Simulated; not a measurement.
C$_{2}$H$_{6}$···N$_{2}$ (SMILES CC.N#N)

```xyz
10

C    -0.3709   -0.7263   -0.5258
C     0.2079    0.6102   -0.9554
H     0.3500   -1.3060    0.0558
H    -1.2622   -0.5949    0.0926
H    -0.6574   -1.3319   -1.3889
H    -0.5126    1.1867   -1.5404
H     1.1006    0.4784   -1.5714
H     0.4909    1.2197   -0.0938
N     0.6823   -0.1777    3.0152
N    -0.0285    0.6415    2.9119
```

Geometry: PBE0-D4/def2-TZVP.

Level of theory: RKS PBE0-D4/def2-TZVPPD.

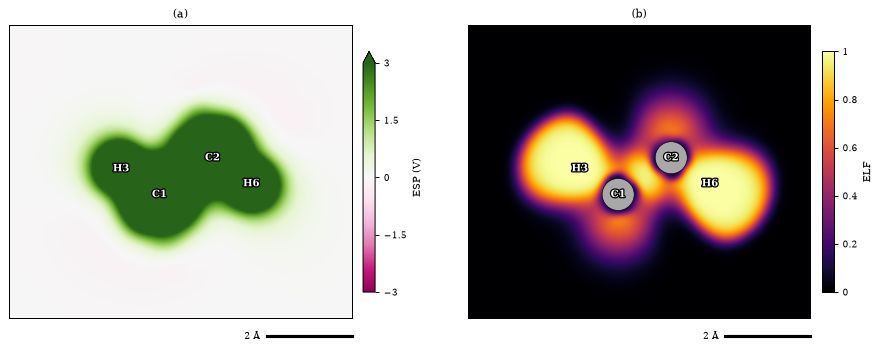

Figure 1. (a) electrostatic potential; (b) ELF on the plane of atoms C2, C1 and H3. Grey discs cover the atomic cores in the ELF map.

What do the fields say about this system?

Answer.
- The plane passes through C and H nuclei.
- C–C (1.52 Å): the ELF peaks at about 0.95 between the atoms (a covalent bond).
- C–H (1.09 Å): the ELF climbs to about 1 towards the hydrogen, as it does in any bond to H (an ordinary covalent bond to hydrogen).
- The potential has no marked negative region in this plane.

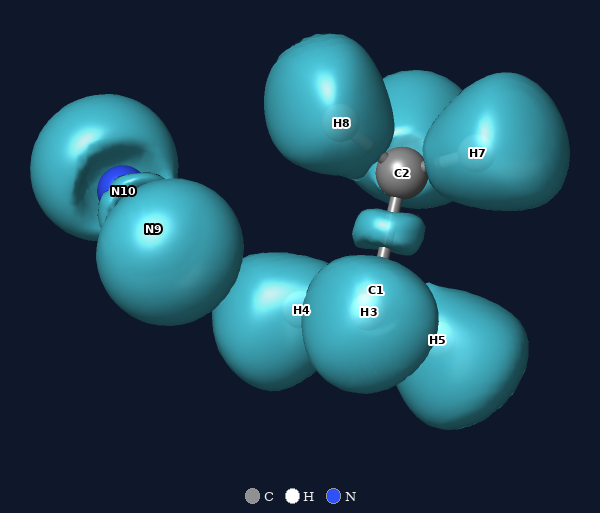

Figure 2. Isosurface of the electron localisation function at 0.8 (cyan), seen at a tilt. Only the valence region is drawn (cores and ρ < 0.01 e/Å³ removed).

Where are the electrons localised?

Answer. At this value the surface marks out one region between bonded C–C atoms (shared pairs), one region between bonded N–N atoms (shared pairs), six regions around hydrogen nuclei and two lobes on N, pointing away from the bonds (lone pairs). Along the contacts the grid gives the following. C1···N10 (3.72 Å): the ELF dips to about 0 between them (a non-bonded, intermolecular contact). N–N (1.09 Å): the ELF peaks at about 0.90 between the atoms: a short, multiple covalent bond.

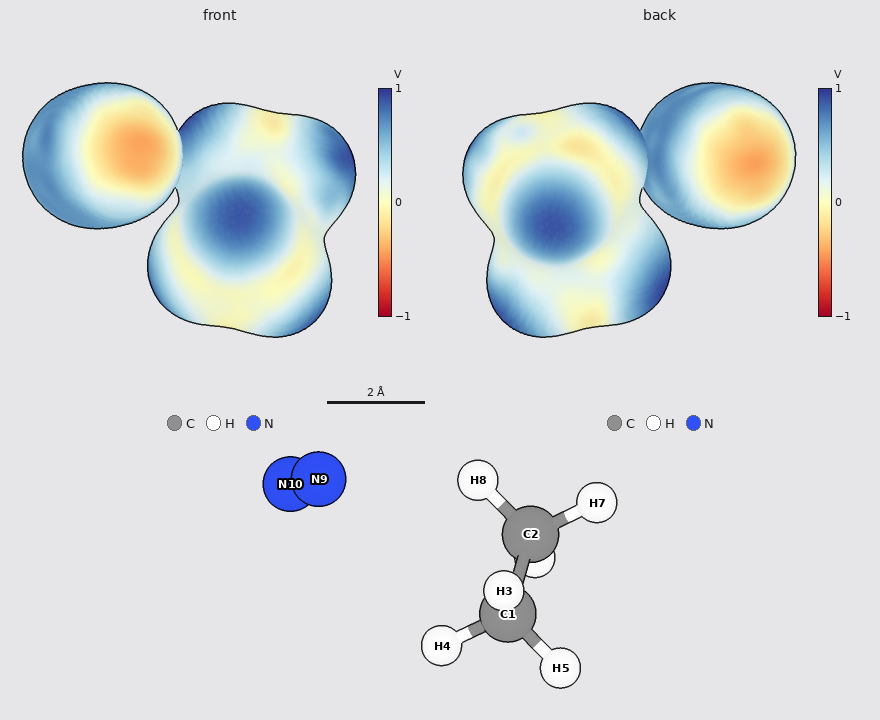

Figure 3. The electrostatic potential painted on the density surface at 0.004 e/bohr³, seen from the front and from behind; red is negative and blue positive. The bare structure is drawn below in the same view.

Which sites attract a positive test charge, and which a negative one?

Answer. A positive charge is drawn to the negative regions and a negative charge to the positive ones. The most negative region (about −0.4 V) lies over N9 and N10, the most positive (about +0.9 V) over the H atoms.

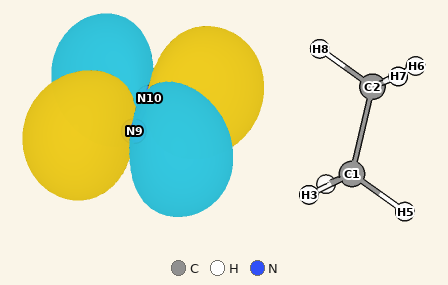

Figure 4. The LUMO at ±0.08 Å⁻³ᐟ² (yellow and cyan are the two phases), seen across its widest extent.

Describe this orbital and give its energy.

Answer. Its weight (Hirshfeld) is mainly on N9 (about 50 %) and N10 (about 50 %); π-antibonding (π*) across N9–N10. Its energy is −0.51 eV.

Timing: the PBE0-D4/def2-TZVPPD run behind this (10 atoms in its input) took 1.2 s of wall time on 4 threads of Intel Xeon Platinum 8488C. Command: `dft run in.yaml --threads 4 --pin off --events-out ev --progress --plain --max-ram 9574MiB`. The host was shared, and the program was a development build.
